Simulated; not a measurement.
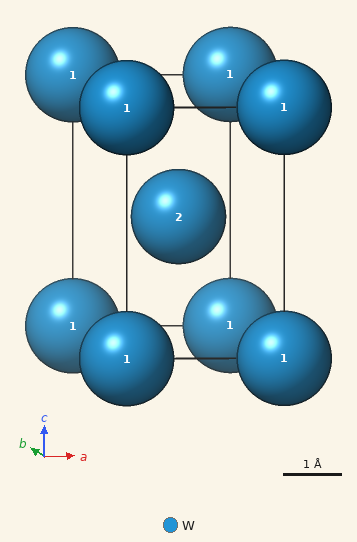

**Figure 1.** The structure (spheres-only view of the cell of the calculation, seen slightly off an axis; atoms are numbered from 1 in the order of the input).

Single-point calculation of W

- system: W (2 atoms in the cell)
- method: DFT, PBE, plane waves, PAW, no spin polarisation

Figures and captions count atoms from 1; the log counts them from 0 in places.

What the program printed:
```
Engine: dft, x86_64-unknown-linux-gnu
Pseudopotentials: kind: paw
Pseudopotential: W, paw, valence charge 14, recommended cutoff 420 eV (normal), W.paw
Functional definition: PBE
  parameter kappa = 0.804
  parameter beta = 0.06672455060314922
  exchange = pbe_x(kappa = kappa, mu = beta*pi^2/3)
  correlation = pbe_c(beta = beta)
Crystal: 2 atoms, lattice volume = 32.265 Å³
Basis set: ecut = 420 eV, 633 PW (Γ), exchange–correlation on 40×40×64 points (8 copies of the dense FFT grid, shifted against one another)
Bands: 18, of which v1, the nominal top of the filled ones, is band 14 counted from 1 (13 counted from 0)
Symmetry: 16 space group operations
Space group: Im-3m (ITA 229), of the structure as read, at distance tolerance 3.2e-5 Å
k-points: 196 of 1183
Non-local potential: W, projectors of the file, l = 0: 3, l = 1: 2, l = 2: 2, l = 3: 1
PAW form: soft (Blöchl's): semilocal exchange-correlation on the pseudo side does not see the compensation charge
PAW one-centre angular grid: W, 590 points (default); XC on 64 Gauss nodes
Initial density: superposition of atomic densities (neutral atoms: chi_scale 0, normalization atom), corrected by the library's trained network
Initial wavefunctions: pseudopotential atomic-orbital guess
Functional: x = pbe(κ = 0.804, μ = 0.2195149727645171), c = pbe(β = 0.06672455060314922)
SCF iter   1: F=—  HF=-20769.670328 eV  |F-HF|=—  |Δ(HF+E_count)|=         —  Δρ=1.61e-3  dr2=3.34e-4  ethr=1.77e-3  ⟨swp⟩=5.0  Hψ=14530  notcnv=0
preconditioner: auto → none  [metal: Δε(μ)=0.050 eV  Ē_g=5.626 eV  σ=0.100 eV  W_gap=0.12  n_scr=6 (ndim 8)  ℏωp=22.6 eV  f_vac=0.000  D(μ)=0.79/eV (n_scr^D=2)  sad-step TF]
SCF iter   2: F=—  HF=-20769.671138 eV  |F-HF|=—  |Δ(HF+E_count)|=   8.10e-4  Δρ=9.83e-4  dr2=1.40e-4  ethr=1.19e-6  ⟨swp⟩=2.4  Hψ=7906  notcnv=0
SCF iter   3: F=—  HF=-20769.671194 eV  |F-HF|=—  |Δ(HF+E_count)|=   5.68e-5  Δρ=2.73e-4  dr2=1.36e-5  ethr=5.01e-7  ⟨swp⟩=2.0  Hψ=6028  notcnv=0
SCF iter   4: F=—  HF=-20769.671171 eV  |F-HF|=—  |Δ(HF+E_count)|=   2.33e-5  Δρ=9.43e-5  dr2=1.27e-6  ethr=4.87e-8  ⟨swp⟩=2.9  Hψ=6290  notcnv=0
iter 5 did not close the SCF: its close was put off for the readings that it lacked (scf_convergence_deferred on its scf_iter line)
SCF iter   5: F=-20769.671171 eV  HF=-20769.671171 eV  |F-HF|=3.28e-9  |Δ(HF+E_count)|=   3.89e-7  Δρ=5.93e-6  dr2=6.63e-9  ethr=4.52e-9  ⟨swp⟩=2.1  Hψ=5819  notcnv=0
SCF iter   6: F=-20769.671171 eV  HF=-20769.671171 eV  |F-HF|=1.82e-11  |Δ(HF+E_count)|=   1.26e-9  Δρ=7.16e-7  dr2=5.28e-11  ethr=2.37e-11  ⟨swp⟩=5.5  Hψ=19972  notcnv=0
SCF 1 converged in 6 iterations: F = -20769.671171 eV  dr2 = 5.28e-11
  greatest PAW one-centre occupation: 1.000 electrons in one spin orbital (limit 2), on the W atom at site 1 (counted from 0), in its partial waves of l = 0
```

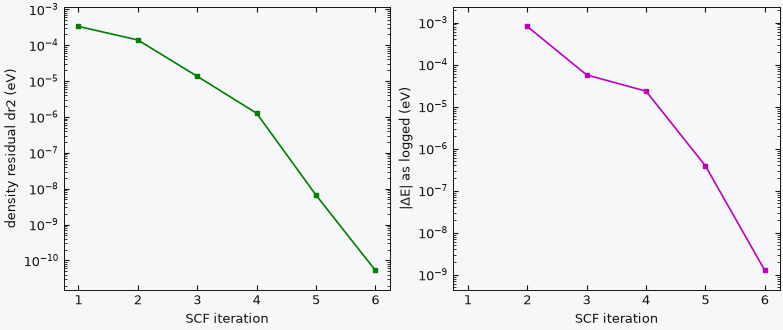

**Figure 2.** Convergence of the self-consistent field: density residual dr2 and size of the energy change against the SCF iteration. The residual falls at every step.

```
SCF converged after 6 iterations
Free energy (F): -20769.671171 eV
Harris-Foulkes:  -20769.671171 eV  (|F-HF|=1.82e-11)
Internal energy: -20769.644458 eV  (E = F + TS)
E sigma→0 (E₀):  -20769.657814 eV
Entropy (-TS):   -0.026713 eV (-13.357 meV/atom)
Fermi energy:    22.178281 eV
--- Per-component energies (eV) ---
  E_band       = -174.830606
  E_kinetic    = 899.000845
  E_local      = -1221.490630  (includes V_loc(G=0)·N_el)
  E_nonlocal   = 0.552081
  E_hartree    = 437.062146
  E_xc         = -533.663174
  E_vxc        = -477.290927  (∫ρ·V_xc dr)
  E_paw        = -17124.777002  (= ΣΔE_a)
  E_vpaw       = -249.726013  (= ΣTr[D̂ρ^β])
  E_aug_tail   = -0.000126  (compensation charges beyond the density's cutoff)
  E_ewald      = -3226.328598
  E_smearing   = -0.026713  (= −TS)
  E_closure    = 0.000000  (closes the sum)
  Σ components = -20769.671171   (vs F -20769.671171, Δ=0.00e0)
--- Forces (eV/Å), atoms counted from 1 ---
  atom   1  W      0.00000000     0.00000000     0.00000000
  atom   2  W      0.00000000     0.00000000     0.00000000
  max |Σ_I F_I| component: 1.22e-29 eV/Å
--- Stress (GPa, compression-positive) ---
        0.043960       0.360811      -0.000000
        0.360811       0.043960      -0.000000
        0.000000       0.000000      -0.273428
  P = ⅓ Tr σ = -0.0618 GPa (-0.618 kbar)
--- Band table (eV; the first three rows and the last of 196) ---
  k-point 0: bands = ["-51.9501", "-51.8251", "-16.7948", "-15.9735", "-15.5824", "-15.5761", "-15.5759", "-15.5750", "12.6445", "16.0157", "18.6868", "20.9678", "20.9685", "20.9689", "22.8082", "24.2727", "24.3876", "24.3879"]
  k-point 1: bands = ["-51.9439", "-51.8313", "-16.7385", "-15.9545", "-15.6400", "-15.5963", "-15.5821", "-15.5764", "12.8858", "16.0311", "18.7776", "20.8230", "20.9345", "21.2026", "22.1262", "24.1633", "24.3607", "24.3910"]
  k-point 2: bands = ["-51.9267", "-51.8488", "-16.5787", "-15.9009", "-15.8194", "-15.6530", "-15.5812", "-15.5772", "13.5652", "15.9512", "19.0409", "20.4419", "20.7697", "21.0026", "21.8910", "23.7838", "24.2288", "24.4179"]
  k-point 195: bands = ["-51.7907", "-51.7699", "-16.6435", "-16.5641", "-16.2521", "-16.1504", "-16.1144", "-15.9250", "17.3680", "17.4232", "18.0313", "19.1187", "20.8055", "22.2440", "22.3208", "22.7342", "27.3310", "27.5548"]
```

The run was set up as follows.

Input:
```yaml
crystal:
  lattice:
    - [-1.5917658882, 1.5917658882, 1.5917658882]
    - [1.5917658882, -1.5917658882, 1.5917658882]
    - [3.1835317764, 3.1835317764, 0.0]
  atoms:
    - { symbol: W, position: [0.0, 0.0, 0.0] }
    - { symbol: W, position: [0.5, 0.5, 0.5] }
kpoints:
  mp_grid: { grid: [13, 13, 7] }
scf:
  occupations: { method: fermi_dirac, width: 0.1 }
hamiltonian:
  xc: pbe
  pseudopotentials: { kind: paw }
output:
  forces: true
  stress: true
  eigenvalues: true
  write_density: true
  write_potential: true
  elf: true
  volumetric_format: npy
accuracy: low
```

Launched with:
```bash
dft run input.yaml --threads 1 --pin off --max-ram 3584MiB --backend cpu --events-out ev --progress --plain --runs-dir out
```

Key numbers:

```tsv
quantity	value
outcome	converged
space group (tolerance 0.01 Å)	Im-3m (229)
electrons treated	28
free energy	−20769.6712 eV
Fermi energy	22.178 eV
pressure	−0.06 GPa
largest force (length of the vector)	under 0.001 eV/Å
hardware	1 thread of Intel Xeon (Sapphire Rapids), 64 GiB of memory available, shared host
wall time	7.6 s
peak memory	0.39 GiB
```

Remarks:

Settings chosen away from the usual ones: accuracy = "low". These settings are looser than, or depart from, a standard set-up, so the numbers are not reference values for this system. The input asks for low accuracy. Spin–orbit coupling is left out, which matters for W.
